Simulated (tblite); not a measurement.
# Frequency calculation of C2H4F3OSi (charge −1)

- system: C2H4F3OSi, charge −1
- method: GFN2-xTB harmonic vibrations, gas phase (tblite 0.8.0)

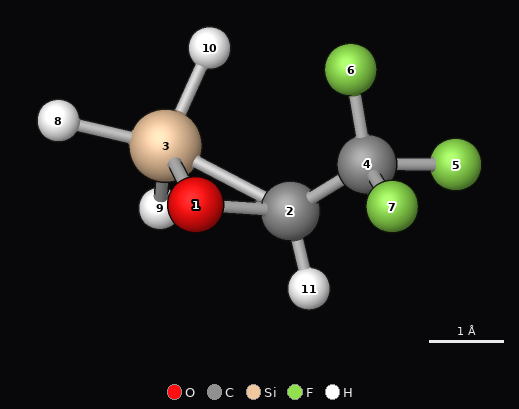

Figure 1. The input geometry (ball-and-stick view, seen at a tilt; atoms are numbered from 1 in the order of the input). Bond lengths as drawn: C–C 1.46 Å, C–F 1.35 to 1.41 Å, C–H 1.10 Å, C–O 1.47 Å, C–Si 2.03 Å, H–Si 1.47 to 1.51 Å and O–Si 1.64 Å.

## Summary

```json
{"quantity": "outcome", "value": "converged"}
{"quantity": "total energy", "value": "−722.4702 eV"}
{"quantity": "zero-point energy", "value": "34.1460 kcal/mol"}
{"quantity": "hardware", "value": "1 CPU thread, shared host"}
{"quantity": "peak memory", "value": "0.46 GiB"}
```

## Input file
```
{"job": {"kind": "ir", "xc": "GFN2-xTB", "basis": "xTB"}, "charge": -1, "multiplicity": 1}
O      0.295433    -0.014940    -1.260939
C     -0.295362    -0.715051    -0.117424
Si     1.581546     0.056395    -0.252028
C     -1.483646    -0.004493     0.345870
F     -2.026860    -0.593689     1.455522
F     -1.297465     1.284938     0.689521
F     -2.606396     0.067063    -0.507750
H      2.631694     0.770933    -1.076728
H      2.233455    -1.247335    -0.008731
H      1.457062     0.941469     0.916505
H     -0.584139    -1.723163    -0.435877
```

The first line tells a small driver script what to run in tblite; the rest is the geometry in Å.

Launched with:
```bash
OMP_NUM_THREADS=1 python <driver script> task.json out
```

## Output
```
mode    cm-1     km/mol
  1      56.1      0.58
  2     121.2      1.18
  3     170.7      2.26
  4     198.5     97.79
  5     334.1      9.04
  6     374.8      4.71
  7     425.3     17.27
  8     487.0     12.53
  9     505.9     47.60
 10     587.3     27.43
 11     623.1     22.89
 12     664.2    183.86
 13     708.8    175.85
 14     732.0    509.61
 15     830.6     38.54
 16     849.9    194.83
 17     920.8    369.20
 18     945.4    177.00
 19     956.9    292.23
 20    1003.1    238.88
 21    1035.6     97.44
 22    1203.1    235.79
 23    1263.4     37.51
 24    1790.1    769.91
 25    2083.0    538.29
 26    2143.8    393.41
 27    2870.5    165.75
ZPE 142.866  H(298)-E 166.350  G(298)-E 57.872 kJ/mol  S 363.83 J/(mol K)
```

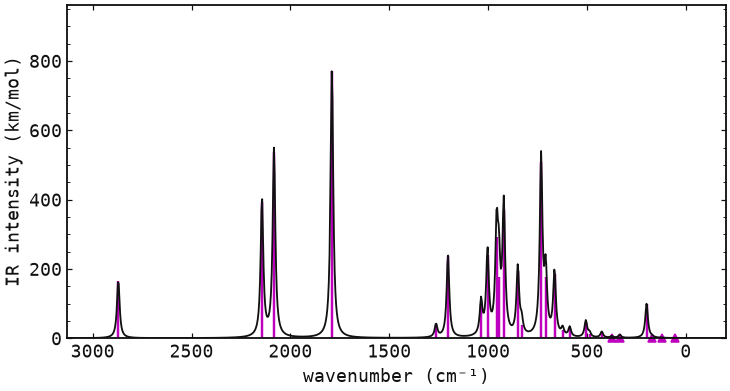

Figure 2. Harmonic infrared spectrum, unscaled: sticks (degenerate modes added up, dark ones marked on the axis) with a Lorentzian envelope of 16 cm⁻¹ full width, scaled to the tallest stick. 27 modes from 56 to 2870 cm⁻¹, none imaginary. The strongest line is at 1790 cm⁻¹ (770 km/mol).

The GFN2-xTB harmonic vibrations run behind this (11 atoms in its input) needed 0.25 s of wall time on one thread of Arm Neoverse V2. The machine was shared with other jobs, which can slow a run.
